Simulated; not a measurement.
## Run report: TaBr₃, single-point calculation

- system: TaBr₃ (Pm-3m, 4 atoms in the cell)
- method: DFT r2SCAN, scalar-relativistic, plane waves, PAW, spin-polarised

The structure was made by swapping elements on the sites of another compound; it need not be a known phase. It belongs to a series of runs on one base structure; here: ReO3 type (Pm-3m, No. 221). Figures and captions count atoms from 1; the log counts them from 0 in places.

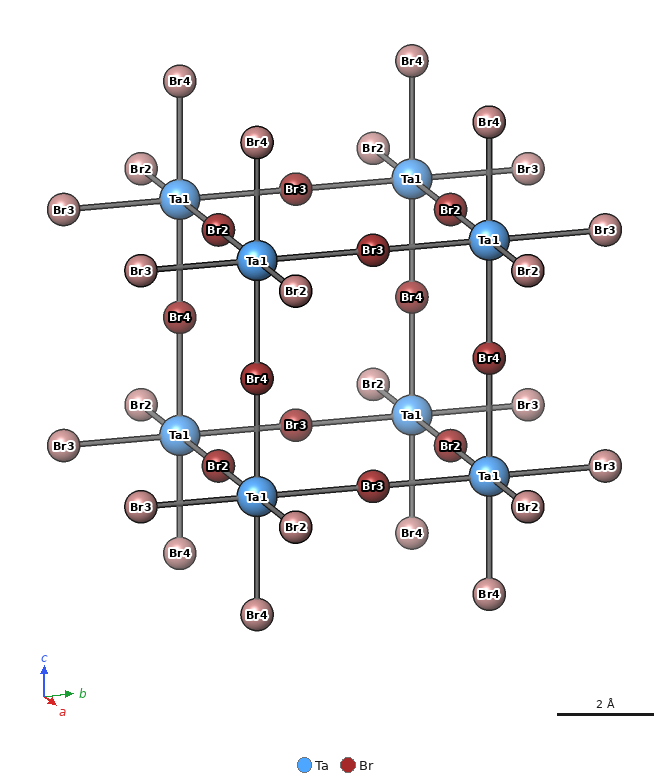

**Figure 1.** The structure (ball-and-stick view of the cell of the calculation, seen slightly off an axis; neighbours outside the cell are drawn fainter; atoms are numbered from 1 in the order of the input).

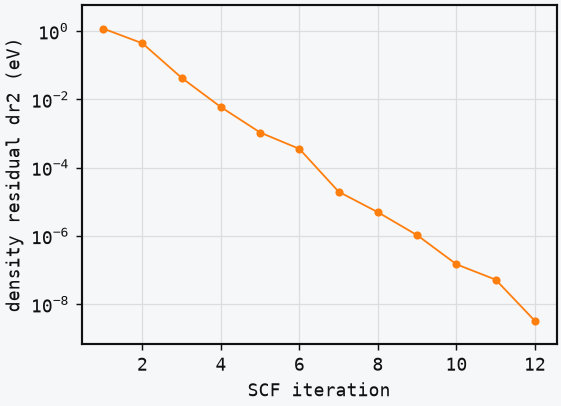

**Figure 2.** Convergence of the self-consistent field: density residual dr2 against the SCF iteration. The residual falls at every step.

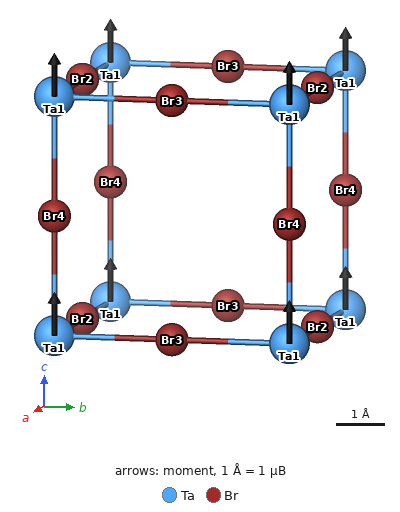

**Figure 3.** Magnetic moments of the sites as black arrows (ball-and-stick view of the cell of the calculation, seen slightly off an axis; atoms are numbered from 1 in the order of the input); small moments hardly show. The run is collinear, so the axis drawn is arbitrary. Site moments: Ta1 (0.94 μB). They are counted near the atoms and needn't add up to the moment of the cell.

The input and output of the run follow.

### The input
```yaml
crystal:
  lattice:
    - [5.1100679034, 0.0, 0.0]
    - [0.0, 5.1100679034, 0.0]
    - [0.0, 0.0, 5.1100679034]
  atoms:
    - { symbol: Ta, position: [0.0, 0.0, 0.0], spin: 1.0 }
    - { symbol: Br, position: [0.5, 0.0, 0.0] }
    - { symbol: Br, position: [0.0, 0.5, 0.0] }
    - { symbol: Br, position: [0.0, 0.0, 0.5] }
basis:
  ecutwfc: 500
kpoints:
  mp_grid: { grid: [4, 4, 4] }
hamiltonian:
  xc: r2scan
scf:
  occupations: { method: gaussian, width: 0.1 }
  lower_state_search: "off"
output:
  forces: true
  stress: true
  eigenvalues: true
  populations: true
magnetization:
  spin_polarized: true
```

Command:
```bash
dft run input.yaml --threads 1 --pin off --max-ram 2560MiB --backend cpu --events-out ev --progress --plain --runs-dir out
```

### Output
```
Engine: dft, aarch64-unknown-linux-gnu
Pseudopotentials: kind: paw
Pseudopotential: Ta, paw, valence charge 13, recommended cutoff 500 eV (meta_gga), Ta.paw
Pseudopotential: Br, paw, valence charge 7, recommended cutoff 500 eV (meta_gga), Br.paw
Functional definition: r2SCAN
  parameter k0 = 0.174
  parameter k1 = 0.065
  parameter a1 = 4.9479
  exchange = r2scan_x(k0 = k0, k1 = k1, a1 = a1)
  correlation = r2scan_c
Crystal: 4 atoms, lattice volume = 133.438 Å³
Basis set: ecut = 500 eV, 3407 PW (Γ), exchange–correlation on 160×160×160 points (64 copies of the dense FFT grid, shifted against one another)
Bands: 22, of which v1, the nominal top of the filled ones, is band 17 counted from 1 (16 counted from 0)
Symmetry: 48 space group operations
Space group: Pm-3m (ITA 221), of the structure as read, at distance tolerance 5.1e-5 Å
Magnetic group: BNS 221.92 (UNI 1594), of the structure as read, at distance tolerance 5.1e-5 Å
k-points: 10 of 64
Non-local potential: Ta, projectors of the file, l = 0: 3, l = 1: 2, l = 2: 2, l = 3: 1
Non-local potential: Br, projectors of the file, l = 0: 2, l = 1: 2, l = 2: 2
PAW form: soft (Blöchl's): semilocal exchange-correlation on the pseudo side does not see the compensation charge
PAW frozen core: Ta, regenerated for the run's functional (the file was generated under x = pbe(κ = 0.804, μ = 0.2195149727645171), c = pbe(β = 0.06672455060314922))
PAW frozen core: Br, regenerated for the run's functional (the file was generated under x = pbe(κ = 0.804, μ = 0.2195149727645171), c = pbe(β = 0.06672455060314922))
PAW one-centre angular grid: Ta, 590 points (default); XC on 160 Gauss nodes
PAW one-centre angular grid: Br, 302 points (default); XC on 160 Gauss nodes
Initial density: superposition of atomic densities (chi_scale 0.1, normalization cell, long waves kept (reshape's long-wave potential 0.00 eV rms))
Starting moments: Σ|m| = 1 μB on 1 of 4 sites
Initial wavefunctions: pseudopotential atomic-orbital guess
Functional: x = r2scan, c = r2scan; τ floored in thin density (d = 2e-4 eV/Å³)
SCF iter   1: F=-18324.158883 eV  HF=-18324.924959 eV  |F-HF|=7.66e-1  |Δ(HF+E_count)|=         —  Δρ=1.83e-2 (↑1.14e-2 ↓1.83e-2)  dr2=1.18e0  dr2_τ=2.81e-2  dr2_m=1.21e-1  M=0.914 μB ∫|m|=0.926 μB  β_m=0.30  ethr=3.10e-3  ⟨swp⟩=6.3  Hψ=2341  notcnv=0
preconditioner: auto → none  [metal: Δε(μ)=0.015 eV  Ē_g=9.283 eV  σ=0.100 eV  W_gap=0.08  n_scr=26 (ndim 8)  ℏωp=16.4 eV  f_vac=0.168  D(μ)=8.07/eV (n_scr^D=80)  sad-step TF]
SCF iter   2: F=-18324.689501 eV  HF=-18324.906298 eV  |F-HF|=2.17e-1  |Δ(HF+E_count)|=   1.87e-2  Δρ=1.19e-2 (↑9.47e-3 ↓1.19e-2)  dr2=4.36e-1  dr2_τ=3.43e-3  dr2_m=6.65e-2  M=1.007 μB ∫|m|=1.016 μB  β_m=0.30  ethr=3.10e-3  ⟨swp⟩=2.0  Hψ=754  notcnv=0  defer=13  κ⁻¹=1.0e0(r=1)
SCF iter   3: F=-18324.924190 eV  HF=-18324.870612 eV  |F-HF|=5.36e-2  |Δ(HF+E_count)|=   3.57e-2  Δρ=6.42e-3 (↑6.42e-3 ↓5.84e-3)  dr2=4.23e-2  dr2_τ=1.78e-3  dr2_m=3.83e-2  M=1.186 μB ∫|m|=1.193 μB  β_m=1.00  ethr=1.28e-3  ⟨swp⟩=2.5  Hψ=790  notcnv=0  defer=15  κ⁻¹=2.2e-2(r=2)
SCF iter   4: F=-18324.998555 eV  HF=-18324.972675 eV  |F-HF|=2.59e-2  |Δ(HF+E_count)|=   1.02e-1  Δρ=3.77e-3 (↑3.17e-3 ↓3.77e-3)  dr2=5.89e-3  dr2_τ=1.18e-3  dr2_m=1.41e-2  M=1.465 μB ∫|m|=1.476 μB  β_m=1.00  ethr=1.24e-4  ⟨swp⟩=2.1  Hψ=1060  notcnv=0  defer=14  κ⁻¹=2.2e-3(r=3)
SCF iter   5: F=-18325.030844 eV  HF=-18325.017885 eV  |F-HF|=1.30e-2  |Δ(HF+E_count)|=   4.52e-2  Δρ=2.25e-3 (↑2.25e-3 ↓2.20e-3)  dr2=1.06e-3  dr2_τ=6.28e-4  dr2_m=5.81e-3  M=1.625 μB ∫|m|=1.641 μB  β_m=1.00  ethr=1.73e-5  ⟨swp⟩=2.1  Hψ=939  notcnv=0  defer=14  κ⁻¹=1.3e-4(r=4)
SCF iter   6: F=-18325.032942 eV  HF=-18325.028957 eV  |F-HF|=3.98e-3  |Δ(HF+E_count)|=   1.11e-2  Δρ=4.82e-4 (↑4.10e-4 ↓4.82e-4)  dr2=3.51e-4  dr2_τ=1.27e-5  dr2_m=1.78e-4  M=1.625 μB ∫|m|=1.646 μB  β_m=1.00  ethr=3.11e-6  ⟨swp⟩=2.5  Hψ=918  notcnv=0  defer=13  κ⁻¹=1.1e-4(r=5)
SCF iter   7: F=-18325.033192 eV  HF=-18325.031186 eV  |F-HF|=2.01e-3  |Δ(HF+E_count)|=   2.23e-3  Δρ=1.17e-4 (↑1.15e-4 ↓1.17e-4)  dr2=1.95e-5  dr2_τ=1.09e-6  dr2_m=1.13e-5  M=1.625 μB ∫|m|=1.647 μB  β_m=1.20  ethr=1.03e-6  ⟨swp⟩=2.0  Hψ=867  notcnv=0  defer=13
Mixer restart at iter 7: flushing history
spin-set hold released at iteration 7 (site moments contracting): the magnetisation degrees of freedom join the quasi-Newton model from the next iteration; the mixer history was flushed
SCF iter   8: F=-18325.033237 eV  HF=-18325.032200 eV  |F-HF|=1.04e-3  |Δ(HF+E_count)|=   1.01e-3  Δρ=4.53e-5 (↑4.36e-5 ↓4.53e-5)  dr2=4.89e-6  dr2_τ=2.29e-7  dr2_m=6.20e-7  M=1.625 μB ∫|m|=1.648 μB  β_m=1.20  ethr=5.72e-8  ⟨swp⟩=2.1  Hψ=773  notcnv=0  defer=13  κ⁻¹=1.0e0(r=1)
SCF iter   9: F=-18325.033260 eV  HF=-18325.032917 eV  |F-HF|=3.42e-4  |Δ(HF+E_count)|=   7.17e-4  Δρ=2.33e-5 (↑2.05e-5 ↓2.33e-5)  dr2=1.04e-6  dr2_τ=3.03e-8  dr2_m=8.87e-8  M=1.625 μB ∫|m|=1.648 μB  β_m=1.20  ethr=1.44e-8  ⟨swp⟩=2.5  Hψ=793  notcnv=0  defer=13  κ⁻¹=4.5e-2(r=2)
SCF iter  10: F=-18325.033269 eV  HF=-18325.033232 eV  |F-HF|=3.71e-5  |Δ(HF+E_count)|=   3.15e-4  Δρ=1.03e-5 (↑7.74e-6 ↓1.03e-5)  dr2=1.46e-7  dr2_τ=6.96e-9  dr2_m=1.05e-8  M=1.625 μB ∫|m|=1.649 μB  β_m=1.20  ethr=3.06e-9  ⟨swp⟩=3.1  Hψ=1061  notcnv=0  defer=13  κ⁻¹=6.6e-3(r=3)
SCF iter  11: F=-18325.033270 eV  HF=-18325.033264 eV  |F-HF|=5.60e-6  |Δ(HF+E_count)|=   3.23e-5  Δρ=5.96e-6 (↑5.14e-6 ↓5.96e-6)  dr2=5.18e-8  dr2_τ=2.02e-9  dr2_m=1.34e-9  M=1.625 μB ∫|m|=1.649 μB  β_m=1.20  ethr=2.94e-10  ⟨swp⟩=8.9  Hψ=2236  notcnv=0  κ⁻¹=1.1e-3(r=4)
SCF iter  12: F=-18325.033270 eV  HF=-18325.033270 eV  |F-HF|=5.67e-9  |Δ(HF+E_count)|=   5.73e-6  Δρ=1.56e-6 (↑1.47e-6 ↓1.56e-6)  dr2=3.20e-9  dr2_τ=2.25e-10  dr2_m=2.80e-11  M=1.625 μB ∫|m|=1.649 μB  ethr=1.52e-10  ⟨swp⟩=5.6  Hψ=1912  notcnv=0
SCF 1 converged in 12 iterations: F = -18325.033270 eV  dr2 = 3.20e-9
  greatest PAW one-centre occupation: 0.998 electrons in one spin orbital (limit 2), on the Ta atom at site 0 (counted from 0), in its partial waves of l = 0
this state was not tested for a lower state beside it, because the mixer in use, unlike msr1, does not test its closes by its own steps (another_mixer; see scf.mixing.algorithm and scf.lower_state_search)
SCF converged after 12 iterations
Magnetization: 1.6250 μB (17.8125 up, 16.1875 down)
Absolute magnetization: 1.6468 μB (∫|ρ↑−ρ↓|, with the PAW one-centre terms)
Spin contamination: 0.0137 ħ² per cell (⟨S²⟩ above its minimum at these occupations)
Per-site moments (μB) at R_I (Å): [(0.939126630902883, 1.0539515050762502), (0.030258490034954632, 1.0539515050762502), (0.030258490034953952, 1.0539515050762502), (0.03025849003495405, 1.0539515050762502)]
Free energy (F): -18325.033270 eV
Harris-Foulkes:  -18325.033270 eV  (|F-HF|=5.67e-9)
Internal energy: -18325.023538 eV  (E = F + TS)
E sigma→0 (E₀):  -18325.028404 eV
Entropy (-TS):   -0.009732 eV (-2.433 meV/atom)
Fermi energy:    5.212118 eV
--- Per-component energies (eV) ---
  E_band       = -387.303753
  E_kinetic    = 773.831737
  E_local      = -2410.147151  (includes V_loc(G=0)·N_el)
  E_nonlocal   = 224.586258
  E_hartree    = 857.088677
  E_xc         = -957.271710
  E_vxc        = -565.940364  (∫ρ·V_xc dr)
  E_paw        = -15233.539252  (= ΣΔE_a)
  E_vpaw       = -152.139377  (= ΣTr[D̂ρ^β])
  E_aug_tail   = 0.000082  (compensation charges beyond the density's cutoff)
  E_vtau       = 28.327969  (kinetic-family band-sum trace: ∫τ·v_τ [+ j·A + Jᵃ·Aᵃ] dr)
  E_ewald      = -1578.341318
  E_core_change = -1.230861  (= ΣΔE_core)
  E_smearing   = -0.009732  (= −TS)
  E_closure    = -0.000000  (closes the sum)
  Σ components = -18325.033270   (vs F -18325.033270, Δ=0.00e0)
--- Forces (eV/Å), atoms counted from 1 ---
  atom   1  Ta    -0.00000000     0.00000000     0.00000000
  atom   2  Br     0.00000000    -0.00000000     0.00000000
  atom   3  Br     0.00000000    -0.00000000     0.00000000
  atom   4  Br     0.00000000     0.00000000    -0.00000000
  max |Σ_I F_I| component: 8.15e-30 eV/Å
--- Stress (GPa, compression-positive) ---
        2.176894       0.000000       0.000000
        0.000000       2.176894       0.000000
        0.000000       0.000000       2.176894
  P = ⅓ Tr σ = 2.1769 GPa (21.769 kbar)
--- Band table (eV; the first three rows and the last of 20) ---
  k-point 0 ↑: bands = ["-66.5252", "-32.5750", "-32.5750", "-32.5750", "-12.7226", "-11.8792", "-11.8792", "-1.0191", "-1.0191", "-1.0191", "1.3311", "1.3311", "1.3311", "1.6249", "1.6249", "1.6249", "3.3026", "3.3026", "3.3026", "5.6181", "5.6181", "6.7030"]
  k-point 1 ↑: bands = ["-66.5252", "-32.5774", "-32.5749", "-32.5749", "-12.5930", "-11.8758", "-11.8617", "-1.7031", "-0.9035", "-0.9035", "0.6972", "0.6972", "0.8131", "1.2309", "1.5215", "1.5215", "3.3159", "4.3519", "4.3519", "5.6214", "6.1056", "8.7257"]
  k-point 2 ↑: bands = ["-66.5252", "-32.5798", "-32.5748", "-32.5748", "-12.4607", "-11.8724", "-11.8375", "-2.3896", "-0.7088", "-0.7088", "0.1341", "0.1341", "0.4358", "1.1353", "1.5200", "1.5200", "3.3293", "5.2381", "5.2381", "5.6248", "6.1614", "10.2889"]
  k-point 9 ↓: bands = ["-65.9239", "-31.6674", "-31.6674", "-31.6674", "-11.7704", "-11.7704", "-11.7704", "-3.3651", "-1.5937", "-1.5937", "-0.7838", "-0.7838", "-0.7838", "2.3851", "2.3851", "2.3851", "7.4314", "7.4314", "7.4314", "9.0657", "10.5988", "10.5988"]
--- Löwdin populations: 4 sites ---
  site symbol       q [e]    m [muB]
     0     Ta     12.4732     1.4882
     1     Br      7.1246     0.0309
     2     Br      7.1246     0.0309
     3     Br      7.1246     0.0309
  spilling = 0.004504 (of n_electrons = 34.000000)
```

### File populations.tsv
```
# site	symbol	l	j	q_up	q_dn
# orbitals = lowdin
# n_electrons = 34.000000
# spilling = 0.004504
0	Ta	0_5S	-	0.993459	0.993159
0	Ta	0_6S	-	0.296116	0.272131
0	Ta	1_5P	-	2.996295	2.996185
0	Ta	2_5D	-	2.694810	1.231051
1	Br	0_4S	-	0.903600	0.903478
1	Br	1_4P	-	2.674103	2.643371
2	Br	0_4S	-	0.903600	0.903478
2	Br	1_4P	-	2.674103	2.643371
3	Br	0_4S	-	0.903600	0.903478
3	Br	1_4P	-	2.674103	2.643371
```

### Key numbers

| quantity | value |
| --- | --- |
| outcome | converged |
| space group (tolerance 0.01 Å) | Pm-3m (221) |
| electrons treated | 34 |
| free energy | −18325.0333 eV |
| Fermi energy | 5.212 eV |
| gap on the k-point mesh | none (metallic) |
| net moment of the cell | 1.63 μB |
| integrated absolute moment | 1.65 μB |
| pressure | 2.18 GPa |
| largest force (length of the vector) | under 0.001 eV/Å |
| hardware | 1 thread of Arm Neoverse V2, 24 GiB of memory available, shared host |
| wall time | 16 s |
| peak memory | 0.65 GiB |

### Notes

The electronic state found may not be the lowest one. Warnings of the run: the state was not tested for a lower one. Spin–orbit coupling is left out, which matters for Ta.
